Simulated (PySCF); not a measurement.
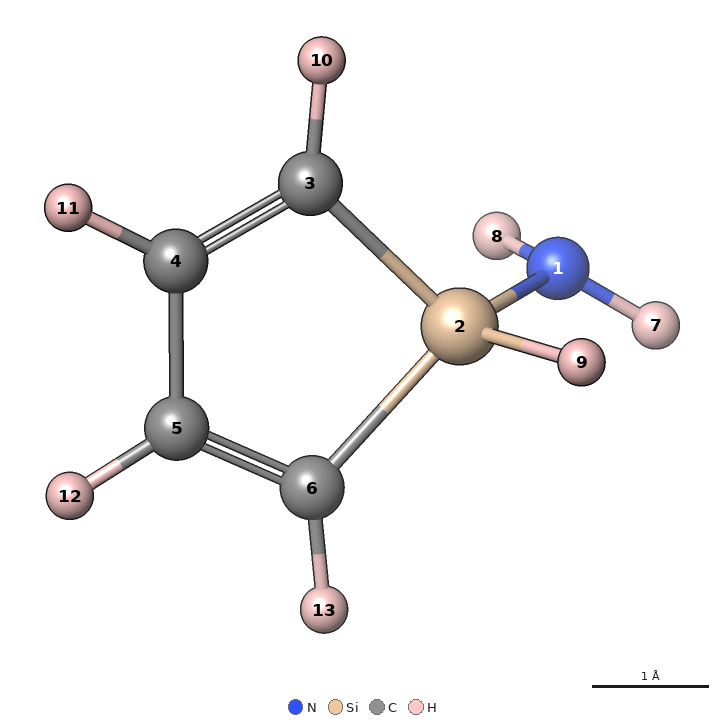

Orthographic view. Depth is shown by fading: the farther an atom, the more it takes the colour of the background. Computed geometry: PBE0-D3(BJ)/def2-SVP optimisation. No frequency run is at hand to confirm it as a minimum.

Write a Z-matrix (Å, degrees) in the order of the atom numbers, with these reference atoms: 2 to 1; 3 to 2, 1; 4 to 3, 2, 1; 5 to 4, 3, 2; 6 to 5, 4, 3; 7 to 1, 2, 3; 8 to 1, 7, 2; 9 to 2, 1, 7; 10 to 3, 4, 5; 11 to 4, 3, 10; 12 to 5, 6, 2; 13 to 6, 5, 12.

```
N  
Si   1   1.729
C    2   1.876   1   113.7
C    3   1.348   2   107.2   1   127.4
C    4   1.486   3   117.0   2    -1.7
C    5   1.348   4   116.8   3    -0.1
H    1   1.014   2   119.1   3   166.5
H    1   1.014   7   110.7   2  -143.9
H    2   1.496   1   105.9   7    40.5
H    3   1.092   4   122.5   5  -179.8
H    4   1.096   3   123.7  10     0.1
H    5   1.096   6   123.9   2  -177.8
H    6   1.093   5   122.0  12    -0.3
```

Run time: the PBE0-D3(BJ)/def2-SVP geometry optimisation behind this (13 atoms in its input) took 85 s of wall time on one thread of Arm Neoverse N1, with a peak memory of 0.52 GiB. The host was shared with other jobs.
